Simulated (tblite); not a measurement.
# Run report: C3H5F, geometry relaxation

The run: geometry relaxation of C3H5F (Allyl Fluoride), SMILES C=CCF. Method and program: GFN2-xTB geometry optimisation, gas phase (tblite 0.8.0).

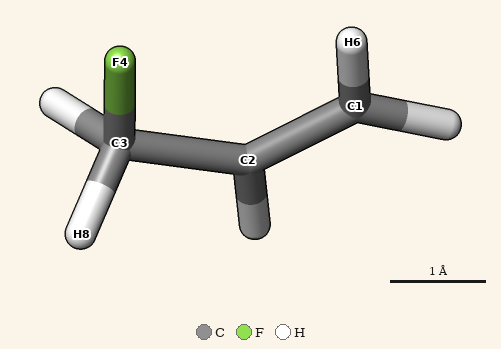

Figure 1. The starting structure (stick view, seen at a tilt; atoms are numbered from 1 in the order of the input). Bond lengths as drawn: C–C 1.35 to 1.48 Å, C–F 1.37 Å and C–H 1.07 to 1.10 Å.

The input:
```
{"job": {"xc": "GFN2-xTB", "basis": "xTB", "kind": "relax"}, "charge": 0, "multiplicity": 1}
C      1.334200     0.400800     0.072800
C      0.316100    -0.455700    -0.134600
C     -1.123100    -0.128500    -0.007100
F     -1.326100     1.187500     0.315600
H      2.359500     0.091300    -0.018500
H      1.128200     1.438900     0.337500
H      0.555600    -1.484600    -0.393700
H     -1.597400    -0.736300     0.764900
H     -1.633500    -0.307400    -0.962000
```

The first line tells a small driver script what to run in tblite; the rest is the geometry in Å.

Machine: 1 CPU thread, shared host.

Command:
```bash
OMP_NUM_THREADS=1 python <driver script> task.json out
```

Output:
```
step      E/eV     max force
  0    -371.75583    1.993
  1    -371.77585    1.516
  2    -371.79232    0.202
  3    -371.79377    0.112
  4    -371.79462    0.084
  5    -371.79505    0.075
  6    -371.79550    0.050
  7    -371.79571    0.039
  8    -371.79571    0.039
  9    -371.79580    0.026
 10    -371.79594    0.039
 11    -371.79597    0.027
 12    -371.79600    0.025
 13    -371.79607    0.018
 14    -371.79608    0.014
 15    -371.79610    0.009
 16    -371.79610    0.007
 17    -371.79611    0.006
 18    -371.79611    0.005
 19    -371.79611    0.007
 20    -371.79612    0.007
 21    -371.79612    0.005
 22    -371.79613    0.004
```

Trajectory as extended XYZ (Å, eV, eV/Å), 12 frames, from step=0 to step=22:
```
9
Properties=species:S:1:pos:R:3:forces:R:3 step=0 energy=-371.75583
C     1.3342    0.4008    0.0728   -1.4150  -0.4130  -0.1040
C     0.3161   -0.4557   -0.1346    1.8860   0.5860   0.2660
C    -1.1231   -0.1285   -0.0071   -0.0630   0.0810  -0.2750
F    -1.3261    1.1875    0.3156   -0.0640   0.0020   0.0450
H     2.3595    0.0913   -0.0185   -0.0510   0.0510  -0.0140
H     1.1282    1.4389    0.3375    0.1790  -0.4360  -0.1020
H     0.5556   -1.4846   -0.3937   -0.2890   0.1500   0.0250
H    -1.5974   -0.7363    0.7649   -0.0940  -0.0520   0.1860
H    -1.6335   -0.3074   -0.9620   -0.0880   0.0320  -0.0290
9
Properties=species:S:1:pos:R:3:forces:R:3 step=2 energy=-371.79232
C     1.3223    0.4021    0.0730    0.0450  -0.1140  -0.0330
C     0.3380   -0.4546   -0.1315    0.0640   0.1110   0.1030
C    -1.1211   -0.1277   -0.0119    0.1600  -0.0660  -0.0210
F    -1.3277    1.1874    0.3165   -0.0280  -0.0420   0.0050
H     2.3548    0.0937   -0.0185   -0.1620   0.1200   0.0120
H     1.1316    1.4295    0.3353    0.0270  -0.0290   0.0000
H     0.5496   -1.4809   -0.3930   -0.1170  -0.0560  -0.0190
H    -1.5986   -0.7368    0.7682    0.0420   0.0520   0.0020
H    -1.6353   -0.3067   -0.9632   -0.0310   0.0250  -0.0480
9
Properties=species:S:1:pos:R:3:forces:R:3 step=4 energy=-371.79462
C     1.3234    0.4012    0.0726   -0.0340   0.0050   0.0060
C     0.3402   -0.4539   -0.1282   -0.0090  -0.0450   0.0150
C    -1.1160   -0.1296   -0.0132   -0.0190   0.0040  -0.0140
F    -1.3288    1.1854    0.3166   -0.0030  -0.0340  -0.0040
H     2.3502    0.0981   -0.0182    0.0590   0.0370  -0.0080
H     1.1330    1.4272    0.3350    0.0040   0.0230   0.0120
H     0.5441   -1.4821   -0.3934   -0.0800  -0.0260  -0.0020
H    -1.5966   -0.7347    0.7683    0.0500   0.0230  -0.0100
H    -1.6360   -0.3057   -0.9647    0.0320   0.0130   0.0040
9
Properties=species:S:1:pos:R:3:forces:R:3 step=6 energy=-371.79550
C     1.3225    0.4009    0.0728    0.0170   0.0060   0.0090
C     0.3407   -0.4560   -0.1257   -0.0190  -0.0170  -0.0270
C    -1.1143   -0.1303   -0.0146   -0.0330   0.0210   0.0090
F    -1.3296    1.1827    0.3165    0.0040   0.0300   0.0000
H     2.3512    0.1031   -0.0186    0.0470   0.0150  -0.0060
H     1.1338    1.4274    0.3357   -0.0210   0.0110   0.0080
H     0.5360   -1.4847   -0.3938   -0.0300  -0.0290   0.0050
H    -1.5925   -0.7325    0.7680    0.0070  -0.0290   0.0150
H    -1.6343   -0.3044   -0.9656    0.0280  -0.0080  -0.0130
9
Properties=species:S:1:pos:R:3:forces:R:3 step=8 energy=-371.79571
C     1.3224    0.4007    0.0730    0.0230  -0.0030   0.0050
C     0.3406   -0.4568   -0.1255   -0.0030   0.0060  -0.0280
C    -1.1144   -0.1301   -0.0148   -0.0130   0.0170   0.0140
F    -1.3297    1.1825    0.3165    0.0020   0.0390   0.0010
H     2.3525    0.1048   -0.0188    0.0190   0.0130  -0.0030
H     1.1336    1.4277    0.3361   -0.0230  -0.0090   0.0030
H     0.5330   -1.4862   -0.3938   -0.0170  -0.0180   0.0080
H    -1.5911   -0.7325    0.7682   -0.0060  -0.0340   0.0160
H    -1.6333   -0.3042   -0.9661    0.0190  -0.0100  -0.0160
9
Properties=species:S:1:pos:R:3:forces:R:3 step=10 energy=-371.79594
C     1.3232    0.4001    0.0732    0.0200   0.0140   0.0000
C     0.3408   -0.4561   -0.1272   -0.0280  -0.0270  -0.0010
C    -1.1153   -0.1290   -0.0139    0.0120   0.0000   0.0000
F    -1.3296    1.1849    0.3165   -0.0010  -0.0120  -0.0030
H     2.3540    0.1058   -0.0190    0.0030   0.0130  -0.0020
H     1.1320    1.4270    0.3363   -0.0110  -0.0160   0.0010
H     0.5317   -1.4873   -0.3932   -0.0200   0.0100   0.0060
H    -1.5914   -0.7345    0.7690    0.0110   0.0110  -0.0120
H    -1.6319   -0.3048   -0.9669    0.0140   0.0050   0.0120
9
Properties=species:S:1:pos:R:3:forces:R:3 step=12 energy=-371.79600
C     1.3236    0.3999    0.0731   -0.0180  -0.0160  -0.0070
C     0.3404   -0.4564   -0.1274    0.0180   0.0110   0.0120
C    -1.1150   -0.1287   -0.0137    0.0080  -0.0010  -0.0020
F    -1.3296    1.1850    0.3164   -0.0010  -0.0070   0.0000
H     2.3545    0.1065   -0.0192    0.0040   0.0100  -0.0030
H     1.1312    1.4264    0.3364   -0.0090  -0.0070   0.0020
H     0.5307   -1.4873   -0.3929   -0.0150  -0.0040   0.0000
H    -1.5910   -0.7345    0.7688    0.0070   0.0090  -0.0060
H    -1.6311   -0.3048   -0.9667    0.0060   0.0040   0.0040
9
Properties=species:S:1:pos:R:3:forces:R:3 step=14 energy=-371.79608
C     1.3237    0.3992    0.0727    0.0010   0.0050   0.0010
C     0.3406   -0.4567   -0.1272    0.0080  -0.0080   0.0080
C    -1.1141   -0.1282   -0.0135    0.0020   0.0000  -0.0020
F    -1.3296    1.1850    0.3163    0.0010   0.0040   0.0040
H     2.3555    0.1085   -0.0197   -0.0020   0.0030  -0.0030
H     1.1291    1.4248    0.3368   -0.0040   0.0030   0.0020
H     0.5278   -1.4879   -0.3924   -0.0020  -0.0120  -0.0040
H    -1.5901   -0.7342    0.7682   -0.0010   0.0030   0.0050
H    -1.6293   -0.3045   -0.9664   -0.0030   0.0020  -0.0100
9
Properties=species:S:1:pos:R:3:forces:R:3 step=16 energy=-371.79610
C     1.3238    0.3992    0.0726   -0.0020   0.0010   0.0020
C     0.3411   -0.4573   -0.1266   -0.0050  -0.0050  -0.0010
C    -1.1137   -0.1281   -0.0137   -0.0030  -0.0010   0.0000
F    -1.3294    1.1852    0.3165    0.0050  -0.0010   0.0000
H     2.3557    0.1094   -0.0201    0.0010   0.0020  -0.0020
H     1.1280    1.4245    0.3371   -0.0020   0.0030   0.0000
H     0.5267   -1.4889   -0.3924    0.0050  -0.0030   0.0000
H    -1.5898   -0.7339    0.7683   -0.0020   0.0020   0.0010
H    -1.6289   -0.3042   -0.9669    0.0020   0.0030  -0.0010
9
Properties=species:S:1:pos:R:3:forces:R:3 step=18 energy=-371.79611
C     1.3236    0.3992    0.0727   -0.0030  -0.0040   0.0000
C     0.3411   -0.4578   -0.1264    0.0000   0.0020  -0.0020
C    -1.1137   -0.1282   -0.0137    0.0010  -0.0010   0.0010
F    -1.3290    1.1852    0.3165    0.0050  -0.0010  -0.0010
H     2.3557    0.1097   -0.0204   -0.0030   0.0030  -0.0010
H     1.1277    1.4247    0.3372   -0.0020  -0.0040  -0.0010
H     0.5269   -1.4894   -0.3925    0.0040   0.0030   0.0020
H    -1.5899   -0.7336    0.7685   -0.0040   0.0000  -0.0010
H    -1.6287   -0.3039   -0.9671    0.0020   0.0020   0.0020
9
Properties=species:S:1:pos:R:3:forces:R:3 step=20 energy=-371.79612
C     1.3232    0.3990    0.0729    0.0000  -0.0010  -0.0030
C     0.3410   -0.4584   -0.1264    0.0050   0.0040   0.0010
C    -1.1137   -0.1284   -0.0136    0.0040   0.0000   0.0010
F    -1.3278    1.1851    0.3166    0.0030   0.0020   0.0000
H     2.3555    0.1105   -0.0209   -0.0040   0.0010   0.0010
H     1.1269    1.4245    0.3372   -0.0030  -0.0060  -0.0010
H     0.5274   -1.4899   -0.3924    0.0010   0.0030   0.0020
H    -1.5905   -0.7332    0.7687   -0.0040  -0.0020  -0.0020
H    -1.6283   -0.3033   -0.9673   -0.0020  -0.0010   0.0020
9
Properties=species:S:1:pos:R:3:forces:R:3 step=22 energy=-371.79613
C     1.3229    0.3988    0.0728    0.0020   0.0020  -0.0030
C     0.3411   -0.4587   -0.1264    0.0010  -0.0010   0.0020
C    -1.1135   -0.1285   -0.0135    0.0010   0.0010   0.0000
F    -1.3269    1.1852    0.3166    0.0010   0.0020   0.0010
H     2.3552    0.1111   -0.0212    0.0010  -0.0020   0.0000
H     1.1261    1.4241    0.3372   -0.0030   0.0000   0.0000
H     0.5277   -1.4901   -0.3922    0.0010   0.0000   0.0000
H    -1.5910   -0.7330    0.7687   -0.0010  -0.0010  -0.0030
H    -1.6280   -0.3029   -0.9673   -0.0020  -0.0010   0.0010
```

Summary:

| quantity | value |
| --- | --- |
| outcome | converged |
| total energy | −371.7961 eV |
| peak memory | 0.18 GiB |

Run time: the GFN2-xTB geometry optimisation behind this (9 atoms in its input) took 0.08 s of wall time on one thread of Arm Neoverse V1. The machine was shared with other jobs.
